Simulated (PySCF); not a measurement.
C5H11BN (SMILES C[C]1CCB(N)C1) (doublet)

```yaml
atoms:
  - { symbol: C, position_ang: [-2.4438, -0.4513, -0.1994] }
  - { symbol: C, position_ang: [-1.0136, -0.0677, -0.1210] }
  - { symbol: C, position_ang: [-0.5504, 1.1161, 0.6553] }
  - { symbol: C, position_ang: [0.9819, 1.1913, 0.5122] }
  - { symbol: B, position_ang: [1.4066, -0.1968, -0.1396] }
  - { symbol: N, position_ang: [2.7017, -0.6459, -0.3057] }
  - { symbol: C, position_ang: [0.0853, -0.9655, -0.5766] }
  - { symbol: H, position_ang: [-2.6696, -0.9219, -1.1582] }
  - { symbol: H, position_ang: [-2.7131, -1.1766, 0.5815] }
  - { symbol: H, position_ang: [-3.0887, 0.4175, -0.0737] }
  - { symbol: H, position_ang: [-0.8308, 1.0112, 1.7148] }
  - { symbol: H, position_ang: [-1.0426, 2.0331, 0.3078] }
  - { symbol: H, position_ang: [1.4543, 1.4026, 1.4723] }
  - { symbol: H, position_ang: [1.2521, 2.0207, -0.1447] }
  - { symbol: H, position_ang: [2.9381, -1.5249, -0.7344] }
  - { symbol: H, position_ang: [3.5128, -0.1266, -0.0145] }
  - { symbol: H, position_ang: [-0.0125, -1.9652, -0.1287] }
  - { symbol: H, position_ang: [0.0232, -1.1437, -1.6590] }
```

Geometry: GFN2-xTB.

Theory: PySCF 2.14.0, density-fitted response routines, UKS B3LYP, pcH-1 on B C H N, non-relativistic, mean-field spin-orbit, GIAO.

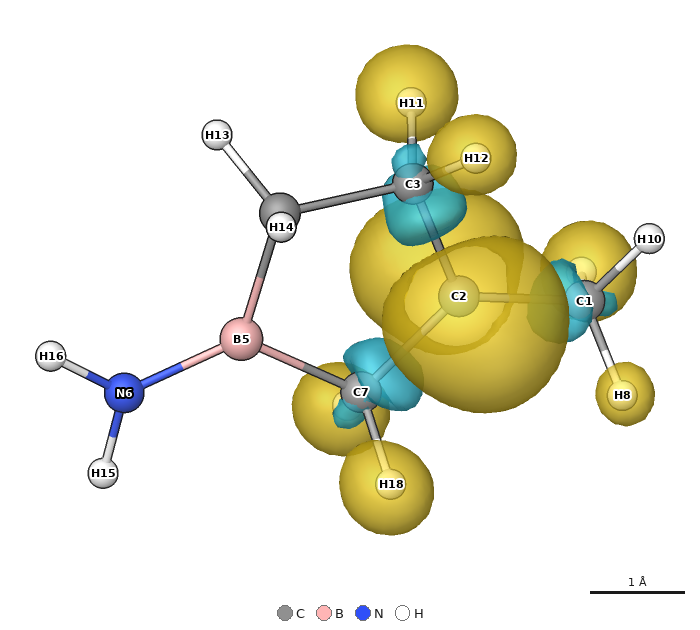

Figure 1. Isosurfaces of the spin density (α minus β) at +0.02 (yellow) and −0.02 e/Å³ (cyan), seen at a tilt.

Which atoms carry the spin?

The unpaired spin (1 electron) lies mostly on C2 (about 0.6), in electrons by Hirshfeld's partition.

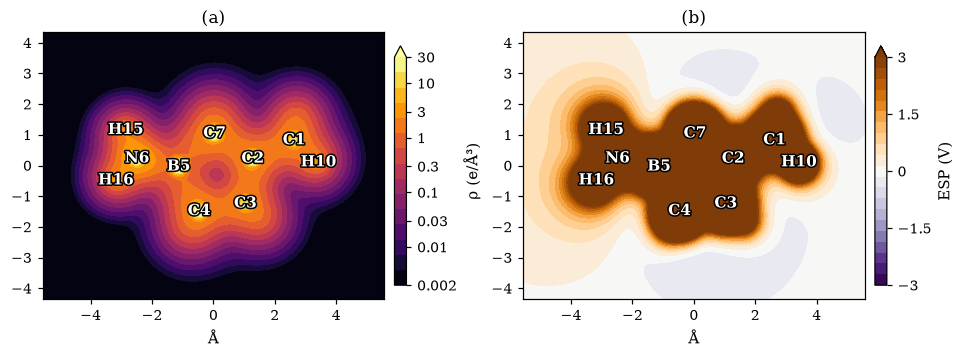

Figure 2. (a) electron density; (b) molecular electrostatic potential on the plane of atoms H15, N6 and H16.

Read the bonding off the picture.

Atoms in the plane: C, B, N and H. B–N (1.38 Å): ρ is about 2 e/Å³ halfway. C–C (1.48 Å): ρ is about 1.8 e/Å³ halfway. C–B (1.59 Å): ρ at the midpoint is about 1.4 e/Å³. N–H (1.01 Å): ρ at the midpoint is about 2.9 e/Å³. C–C (1.54 Å): ρ is about 1.6 e/Å³ halfway. In this plane, outside the dense part of the molecule, the potential is most negative (−0.4 V) near C4.

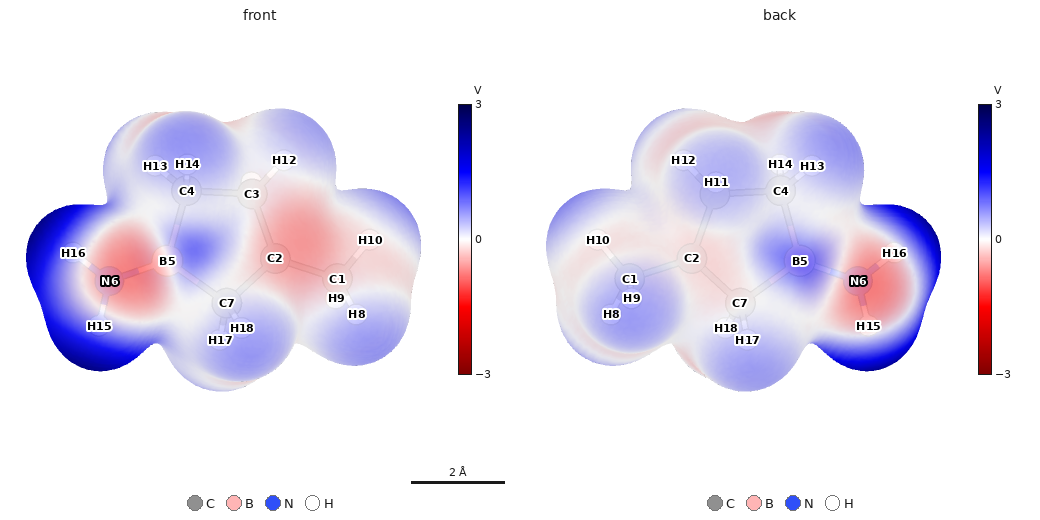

Figure 3. The electrostatic potential painted on the density surface at 0.004 e/bohr³, seen from the front and from behind; red is negative and blue positive.

Describe the electrostatic potential map.

The most negative region (about −0.8 V) lies over N6, the most positive (about +2.4 V) over H15 and H16.

Run time: the PySCF run behind this (18 atoms in its input) took 72 s on one thread of Arm Neoverse V2, with a peak memory of 1 GiB. The host was shared with other jobs, which can slow a run.
